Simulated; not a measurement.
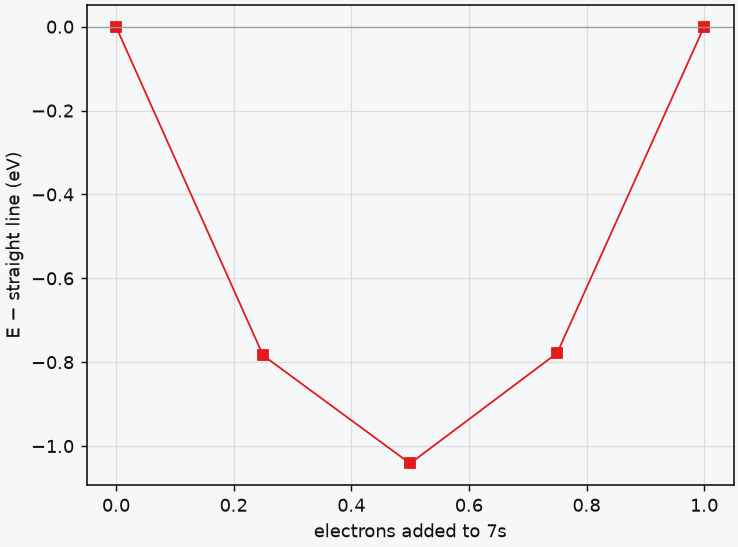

Computed with the in-house radial solver: Dirac Kohn-Sham, LDA (Slater exchange, Perdew-Wang correlation), spin-unpolarised, spherical densities, finite nucleus. The occupation of the 7s shell is varied from Bh³⁺ ([Rn] 5f14 6d4 (6d3/2: 4)) to Bh²⁺ ([Rn] 5f14 6d4 7s1 (6d3/2: 4)), with spherical fractional occupations. The plot shows the total energy less the straight line between the end points.

Question: Is the energy convex or concave in the occupation, and by how much?

Answer: The curve is convex (below the straight line), with the largest deviation among the points computed, −1.04 eV, at 0.5. The end points differ by 26.9 eV, the energy to take the electron out. Convexity is the delocalisation error: fractional charges are too low in energy.

Run times: 5 timed runs behind this took 0.24 to 0.31 s of wall time each (median 0.28 s), on one thread (processor not recorded).
